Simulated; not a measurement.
C2H5OS: several calculations on one system

**1. Relaxation**

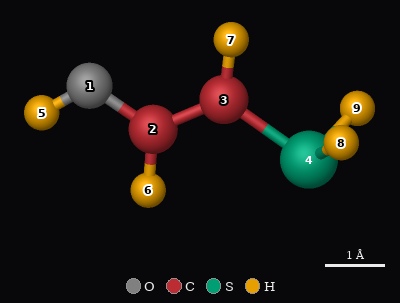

This is the input geometry for a relaxation of C2H5OS (charge +1). A ball-and-stick model, seen at a tilt.

The run was meant to prepare an end point of a later path (torsion) calculation, from a guessed geometry; whether the relaxed structure still is that end point isn't judged here.

Computed with RKS PBE0-D4/def2-mTZVP.

The input:
```yaml
crystal:
  periodic: [false, false, false]
  atoms:
    - { symbol: O, position_ang: [-0.22761, 1.6571, -1.32635] }
    - { symbol: C, position_ang: [-0.54468, 0.69822, -0.4886] }
    - { symbol: C, position_ang: [0.40167, -0.1082, 0.02166] }
    - { symbol: S, position_ang: [-0.0534, -1.39489, 1.15183] }
    - { symbol: H, position_ang: [-0.98122, 2.18006, -1.63438] }
    - { symbol: H, position_ang: [-1.58635, 0.56164, -0.20761] }
    - { symbol: H, position_ang: [1.44308, -0.00389, -0.23119] }
    - { symbol: H, position_ang: [0.88634, -1.17795, 2.10658] }
    - { symbol: H, position_ang: [0.66216, -2.41209, 0.60805] }
total_charge: 1
basis:
  gaussian: { orbitals: def2-mTZVP }
hamiltonian:
  xc: pbe0
  dispersion: d4
relax:
  f_tol: 0.015
  max_steps: 40
```

Run as
```bash
dft run input.yaml --threads 2 --pin off --max-ram 3072MiB --backend cpu --events-out ev --progress --plain --runs-dir out
```

> Where does the relaxation end?

The largest moves after the best rigid fit, 0.076 Å, are those of S4 and H9. By element the largest moves are S 0.076 Å, H 0.075 Å, C 0.063 Å, O 0.014 Å. Among the contacts that change: C3–S4 1.772 → 1.739 Å, S4–H8 1.357 → 1.362 Å, C3–H7 1.077 → 1.081 Å. Among the angles between lasting bonds that change: C3–S4–H8 98.9° → 103.3°, C2–C3–S4 119.8° → 116.3°, C2–O1–H5 114.2° → 112.1°. The energy falls by 0.052 eV in 4 geometry steps. The largest force component goes from 0.67 to 0.0095 eV/Å. The run took 12 s on 2 threads of Arm Neoverse V1 (shared host), peak memory 0.19 GiB.

Step by step:

```
step  E − E(0), eV  largest force component, eV/Å
   0        0.0000                         0.6685
   1       -0.0397                         0.3922
   2       -0.0512                         0.1401
   3       -0.0522                         0.0379
   4       -0.0523                         0.0095
```

Final geometry:

```xyz
9

O    -0.2416    1.6594   -1.3264
C    -0.5256    0.6920   -0.4861
C     0.4575   -0.0884    0.0008
S    -0.0296   -1.3394    1.1064
H    -1.0309    2.1459   -1.6024
H    -1.5672    0.5472   -0.2029
H     1.5019    0.0236   -0.2560
H     0.8386   -1.1932    2.1458
H     0.5968   -2.4472    0.6206
```

After the run, drawn alike:

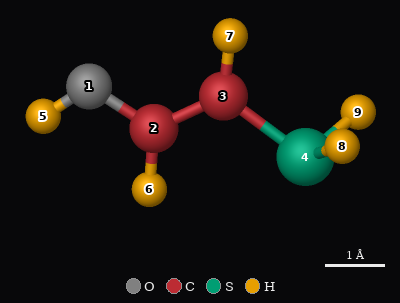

**2. Relaxation**

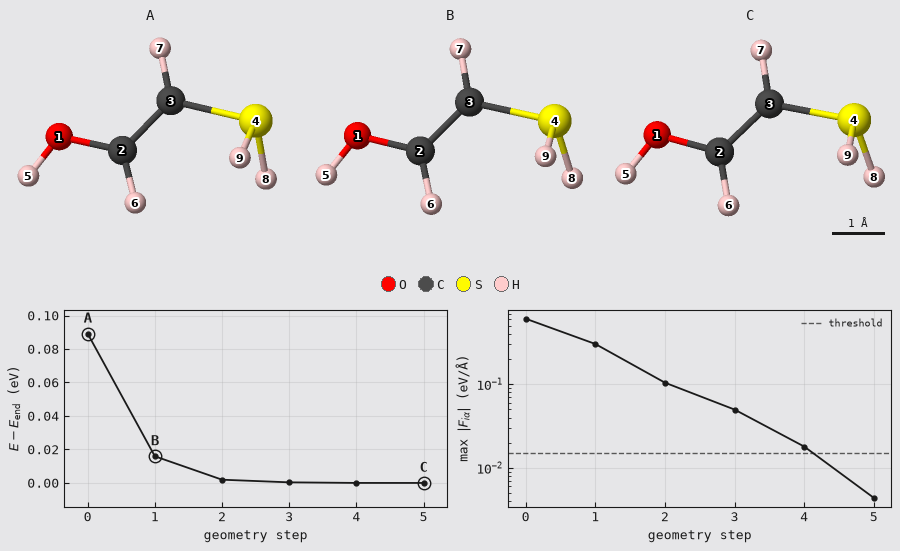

Frames of a relaxation of C2H5OS (charge +1), marked on the history of the run. A ball-and-stick model, seen at a tilt.

The run was meant to prepare an end point of a later path (torsion) calculation, from a guessed geometry; whether the relaxed structure still is that end point isn't judged here.

Method: RKS PBE0-D4/def2-mTZVP.

Input
```yaml
crystal:
  periodic: [false, false, false]
  atoms:
    - { symbol: O, position_ang: [-0.22761, 1.6571, -1.32635] }
    - { symbol: C, position_ang: [-0.54468, 0.69822, -0.4886] }
    - { symbol: C, position_ang: [0.40167, -0.1082, 0.02166] }
    - { symbol: S, position_ang: [-0.0534, -1.39489, 1.15183] }
    - { symbol: H, position_ang: [-0.98122, 2.18006, -1.63438] }
    - { symbol: H, position_ang: [-1.58635, 0.56164, -0.20761] }
    - { symbol: H, position_ang: [1.44308, -0.00389, -0.23119] }
    - { symbol: H, position_ang: [-1.10104, -1.91691, 0.46505] }
    - { symbol: H, position_ang: [-0.87581, -0.6798, 1.96097] }
total_charge: 1
basis:
  gaussian: { orbitals: def2-mTZVP }
hamiltonian:
  xc: pbe0
  dispersion: d4
relax:
  f_tol: 0.015
  max_steps: 40
```

Launched with:
```bash
dft run input.yaml --threads 2 --pin off --max-ram 3072MiB --backend cpu --events-out ev --progress --plain --runs-dir out
```

Describe the path.

Answer. The atom that moves furthest after the best rigid fit is H9 (0.17 Å). Largest moves by element: H 0.17 Å, C 0.07 Å, O 0.05 Å, S 0.03 Å. Some distances before and after: C3–S4 1.772 → 1.747 Å, S4–H8 1.357 → 1.362 Å, C3–H7 1.077 → 1.082 Å. Among the angles between lasting bonds that change: C3–S4–H8 98.9° → 104.9°, S4–C3–H7 117.9° → 112.8°, C2–C3–S4 119.8° → 124.2°. After 5 geometry steps the energy has fallen by 0.089 eV. Largest force component: 0.61 eV/Å at the start, 0.0044 eV/Å at the end. From step 0 to 1: H atoms move most (0.12 Å), energy −0.073 eV. From step 1 to 5: H6 moves most (0.06 Å), energy −0.016 eV.

```csv
step,"E − E(0), eV","largest force component, eV/Å"
0,0.0000,0.6084
1,-0.0733,0.3035
2,-0.0872,0.1045
3,-0.0888,0.0499
4,-0.0892,0.0180
5,-0.0892,0.0044
```

**3. Path**

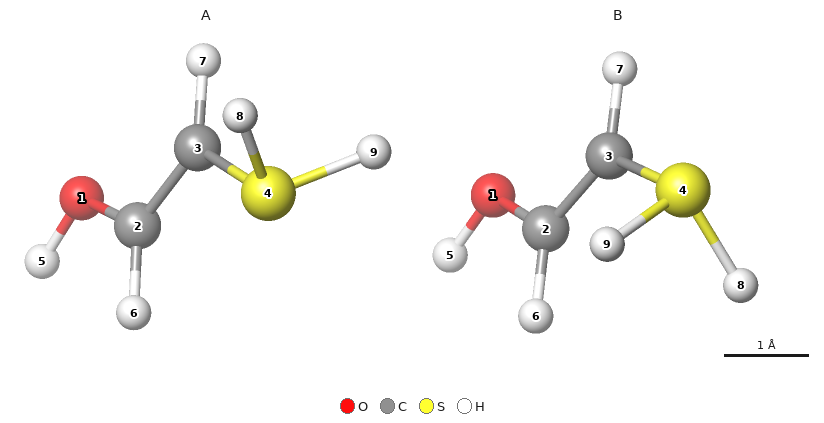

The two relaxed end points of a path for C2H5OS (charge +1). A ball-and-stick model, seen from a free direction.

These are results of RKS PBE0-D4/def2-mTZVP, not measurements.

Input
```yaml
crystal:
  periodic: [false, false, false]
  atoms:
    - { symbol: O, position_ang: [-0.241627, 1.659409, -1.326396] }
    - { symbol: C, position_ang: [-0.525583, 0.69204, -0.48608] }
    - { symbol: C, position_ang: [0.457484, -0.088435, 0.000789] }
    - { symbol: S, position_ang: [-0.029523, -1.339385, 1.10644] }
    - { symbol: H, position_ang: [-1.03096, 2.14589, -1.60236] }
    - { symbol: H, position_ang: [-1.567192, 0.547176, -0.202806] }
    - { symbol: H, position_ang: [1.501912, 0.023605, -0.256038] }
    - { symbol: H, position_ang: [0.838671, -1.193151, 2.145795] }
    - { symbol: H, position_ang: [0.596808, -2.447149, 0.620646] }
total_charge: 1
basis:
  gaussian: { orbitals: def2-mTZVP }
hamiltonian:
  xc: pbe0
  dispersion: d4
neb:
  order_check: false
  images: 5
  f_tol: 0.05
  max_iterations: 60
  initial_path: idpp
  final_atoms:
    - { symbol: O, position_ang: [-0.32925071, 1.60217171, -1.26538868] }
    - { symbol: C, position_ang: [-0.37785484, 0.59137657, -0.42779693] }
    - { symbol: C, position_ang: [0.75467375, -0.04363098, -0.0778298] }
    - { symbol: S, position_ang: [0.82004434, -1.3967034, 1.02510381] }
    - { symbol: H, position_ang: [-1.20443273, 1.97632759, -1.43968065] }
    - { symbol: H, position_ang: [-1.3534292, 0.30005549, -0.0405401] }
    - { symbol: H, position_ang: [1.72882194, 0.23666271, -0.45519907] }
    - { symbol: H, position_ang: [-0.129812, -2.26299711, 0.57502834] }
    - { symbol: H, position_ang: [0.09122944, -1.00326258, 2.10629306] }
```

Launched with:
```bash
dft run input.yaml --threads 2 --pin off --max-ram 3072MiB --backend cpu --events-out ev --progress --plain --runs-dir out
```

What barrier does the band find between them, and by what path?

Forward barrier 0.31 eV, backward barrier 0.14 eV, with image 3 at the top; the reaction energy is +0.16 eV. The motion is a rotation about the C3–S4 bond by about 180°. No bond forms or breaks between the ends. Among the angles between lasting bonds that change up to the highest image: S4–C3–H7 119.7° → 114.5°, C2–C3–S4 116.3° → 121.4°. The band converged in 6 iterations, with a climbing image at the top. At the top, the vibrational analysis gives one imaginary mode (249i cm⁻¹), as a transition state must have.

Energies of the converged images:

| image | path (Å) | E (eV) |
| --- | --- | --- |
| 0 | 0.00 | 0.000 |
| 1 | 0.67 | 0.074 |
| 2 | 1.34 | 0.232 |
| 3 | 2.01 | 0.309 |
| 4 | 2.76 | 0.245 |
| 5 | 3.50 | 0.178 |
| 6 | 4.25 | 0.164 |

The geometry at the top of the path:

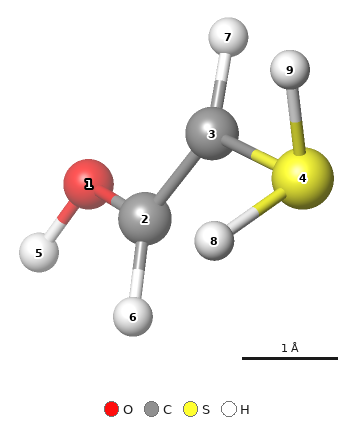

The run took 70 s on 2 threads of Arm Neoverse V1 (shared host), peak memory 0.19 GiB.
